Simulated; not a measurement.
# Run report: CCl₂GaN (charge +1), single-point calculation

- system: CCl₂GaN, charge +1, multiplicity 2
- method: PBE-QIDH/cc-pVDZ, UKS

The geometry is that of the parent species in another charge or spin state. The geometry comes from this level: PBE0-D4/def2-TZVP.

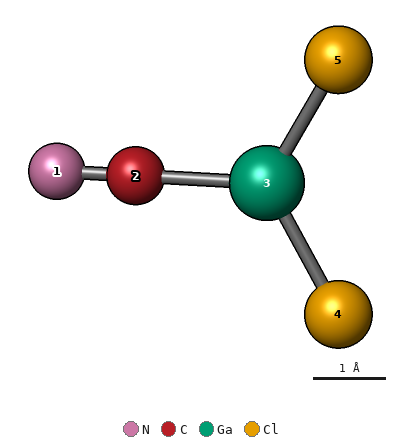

*The input geometry (ball-and-stick view, seen at a tilt; atoms are numbered from 1 in the order of the input). Sticks mark near contacts.*

Bond lengths as drawn: Cl–Ga 2.11 Å, C–Ga 1.92 Å and C–N 1.15 Å.

## Input
```yaml
crystal:
  periodic: [false, false, false]
  atoms:
    - {symbol: "N", position_ang: [0.909600, -1.318100, 1.914000]}
    - {symbol: C, position_ang: [0.493500, -0.715000, 1.025200]}
    - {symbol: Ga, position_ang: [-0.199400, 0.288700, -0.455700]}
    - {symbol: Cl, position_ang: [-1.735500, -0.526200, -1.643200]}
    - {symbol: Cl, position_ang: [0.581700, 2.197000, -0.881800]}
basis:
  gaussian:
    orbitals: cc-pVDZ
total_charge: 1
magnetization:
  spin_polarized: true
  initial_magnetization: 1
hamiltonian:
  xc: {name: PBE-QIDH}
correlation:
  frozen_orbitals: {C: 1, Cl: 5, Ga: 9, "N": 1}
accuracy: high
output: {orbitals: {seedname: orbitals}}
```

Launch command:
```bash
dft run job.yaml --threads 1 --pin off --max-ram 2610MiB --events-out events.jsonl --progress --plain --runs-dir runs
```

## Output
```
Functional definition: PBE-QIDH
  name "PBE-QIDH"
  parameter a = 3^(-1/3)
  parameter c = 1/3
  exchange = (1 - a)*pbe_x + a*exact_x
  correlation = (1 - c)*pbe_c + c*(mp2_os + mp2_ss)
1993 factors; integrals over basis functions are off by at most 4.4e-9 eV
mean field evaluation 1: about -79893.7559 eV, gradient 2.8e1 eV
mean field evaluation 2: about -79894.2305 eV, gradient 2.8e1 eV
mean field evaluation 4: about -79897.5334 eV, gradient 1.3e1 eV
mean field evaluation 8: about -79898.4700 eV, gradient 6.4e-1 eV
mean field evaluation 16: about -79898.4877 eV, gradient 8.4e-2 eV
mean field evaluation 32: about -79898.5221 eV, gradient 3.9e-1 eV
mean field evaluation 64: about -79898.3801 eV, gradient 6.9e-3 eV
mean field -79898.60622226 eV, -2936.2196214478 hartree, gradient 3.1e-8 eV, S^2 0.756762; 5 other end points of the search recorded, 0 dependent functions left out
21 core orbitals not correlated: weight in the atoms' cores, before any rotation towards them, 1.000 or more for the frozen orbitals, at most 0.000 for the correlated occupied ones
reference -79898.60622325 eV, -2936.2196214839 hartree; 18, 17 occupied and 52, 53 virtual orbitals, 1993 factors
second order -18.58116432 eV of doubles, -0.00000000 eV of singles
Total energy: -79904.79994469 eV, -2936.4472365486 hartree
```

## Results in brief

| quantity | value |
| --- | --- |
| outcome | converged |
| total energy | −2936.447237 hartree |
| SCF energy | −2936.219621 hartree |
| basis functions | 91 |
| ⟨S²⟩ | 0.757 |
| SCF solution under orbital rotations | stable |
| HOMO (either spin) | −16.76 eV |
| LUMO (either spin) | −12.41 eV |
| hardware | 1 thread of Arm Neoverse V1, 24 GiB of memory available, shared host |
| wall time | 76 s |
| peak memory | 0.62 GiB |
